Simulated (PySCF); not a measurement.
# Excited-state calculation of BH$_{3}$S

System: BH$_{3}$S.
Method: TDA (BP86)/pcseg-0, RKS (PySCF 2.14.0).

The geometry comes from this level: PBE0-D4/def2-TZVP.

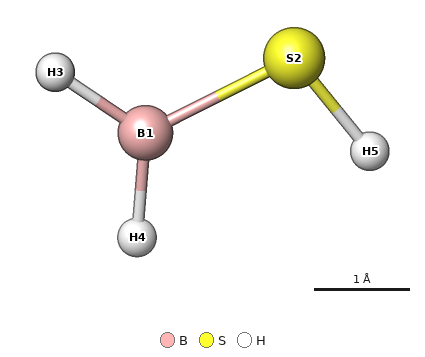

The structure (ball-and-stick view, seen at a tilt; atoms are numbered from 1 in the order of the input). Bond lengths as drawn: B–H 1.19 Å, B–S 1.76 Å and H–S 1.34 Å.

### Input file (run.py)
```python
# BS
from pyscf import gto, dft, tdscf

mol = gto.M(
    atom='start.xyz',
    basis='pcseg-0',
    verbose=3,
    max_memory=1860,
)

myscf = dft.RKS(mol, xc='bp86')
myscf.grids.level = 4
myscf.conv_tol = 1e-10
myscf.kernel()
if not myscf.converged:
    myscf = myscf.newton().run(myscf.mo_coeff, myscf.mo_occ)

e_final = myscf.e_tot
print('Final energy', e_final)

td = myscf.TDA()
td.nstates = 3
td.kernel()
td.analyze()
roots = td.e * 27.211386
osc = td.oscillator_strength()
print('state   eV      nm      f')
for i, (w, f) in enumerate(zip(roots, osc), 1):
    print('%3d %9.4f %8.1f %9.5f' % (i, w, 1239.842 / w, f))
```

### File start.xyz
```
5
BH3S
B     -0.392100    -0.421000     0.088100
S      0.161700     1.236900    -0.154300
H     -1.562900    -0.556400     0.264200
H      0.367100    -1.337600     0.074200
H      1.476100     1.004400    -0.313600
```

Launched with:
```bash
OMP_NUM_THREADS=1 python run.py
```

### Output
```
converged SCF energy = -424.34317038628
Final energy -424.3431703862798
Excitation energies (eV)
[5.89642978 6.90972852 6.98389297]

** Singlet excitation energies and oscillator strengths **
state   eV      nm      f
  1    5.8964    210.3   0.00336
  2    6.9097    179.4   0.00078
  3    6.9839    177.5   0.22893
```

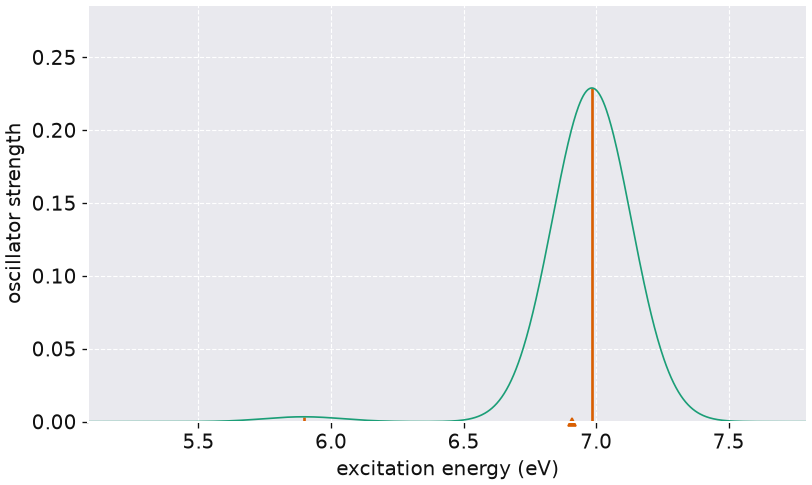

Computed excitations as sticks (degenerate states added up, dark ones marked on the axis), with a Gaussian envelope of 0.35 eV full width at half maximum, scaled to the tallest. Of the 3 states the lowest lies at 5.90 eV (f = 0.003); the strongest line is at 6.98 eV, or 178 nm (f = 0.229).

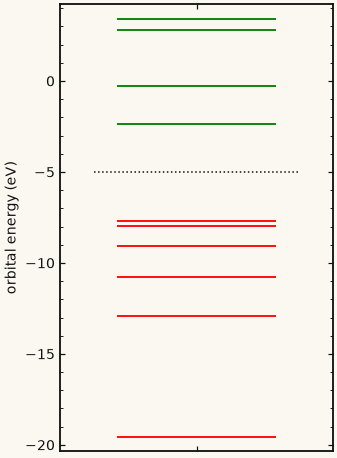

Orbital energies near the frontier; the dotted line parts filled from empty levels, and levels within 0.02 eV of each other stand side by side. Highest filled −7.70 eV, lowest empty −2.34 eV, 5.36 eV apart.

### Summary

```tsv
quantity	value
outcome	converged
total energy	−424.343170 hartree
basis functions	28
HOMO	−7.70 eV
LUMO	−2.34 eV
dipole moment	1.42 D
lowest excitation	5.90 eV
hardware	1 thread of Intel Xeon (Sapphire Rapids), 16 GiB of memory available, shared host
wall time	7.8 s
peak memory	0.3 GiB
```
